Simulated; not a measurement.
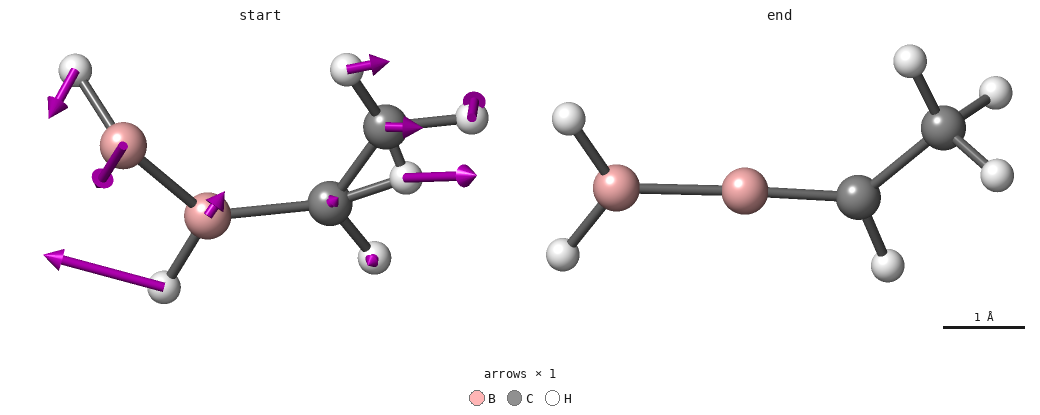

The structure of C2H6B2 before (left) and after (right) a relaxation, at one scale. The purple arrows give the displacements, at their true length.

A ball-and-stick model, seen at a tilt.



Theory: RKS PBE-D4/def2-SVP.

Input file:
```yaml
crystal:
  periodic: [false, false, false]
  atoms:
    - {symbol: B, position_ang: [-0.028040, 1.782219, 0.011517]}
    - {symbol: B, position_ang: [-0.124499, 0.381944, 0.863938]}
    - {symbol: C, position_ang: [-0.033577, -1.081315, 0.379075]}
    - {symbol: C, position_ang: [0.144792, -1.399451, -0.908111]}
    - {symbol: H, position_ang: [-1.002165, 2.338361, -0.418095]}
    - {symbol: H, position_ang: [0.281896, -1.820642, -0.311920]}
    - {symbol: H, position_ang: [-0.292576, 0.572610, 2.047777]}
    - {symbol: H, position_ang: [-0.115419, -1.904387, 1.087165]}
    - {symbol: H, position_ang: [0.207982, -2.427976, -1.254285]}
    - {symbol: H, position_ang: [0.234933, -0.632840, -1.672903]}
basis:
  gaussian: {orbitals: def2-SVP}
hamiltonian: {xc: pbe, dispersion: d4}
relax: {f_tol: 0.03, max_steps: 250}
```

Command:
```bash
dft run in.yaml --threads 2 --pin off --events-out ev --progress --plain --max-ram 4352MiB
```

Question: What changed between the two?

Answer: The atom that moves furthest after the best rigid fit is H7 (1.57 Å). Largest moves by element: H 1.57 Å, B 1.07 Å, C 0.47 Å. Some distances before and after: B2–H7 1.211 → 2.468 Å, B1–H7 2.383 → 1.219 Å, C3–H6 1.060 → 2.163 Å, C4–H6 0.743 → 1.113 Å. New bonds form, among them: B1–H7 (2.38 → 1.22 Å). Bonds break, among them: B2–H7 (1.21 → 2.47 Å), C3–H6 (1.06 → 2.16 Å). Among the angles between lasting bonds that change: C3–C4–H6 52.2° → 111.0°, H6–C4–H10 161.8° → 107.9°, B1–B2–C3 129.9° → 177.8°. Over 34 accepted moves (37 points after the start) the energy falls by 11.687 eV. The largest force component goes from 34 to 0.017 eV/Å. The line search rejected the trial steps at points 10, 24, 31 of the run, counted from 0.

Time and hardware: the run behind this (10 atoms in its input) took 35 s of wall time on 2 threads of Intel Xeon 6975P-C. The host was shared, so the time is rough. The program was a development build.
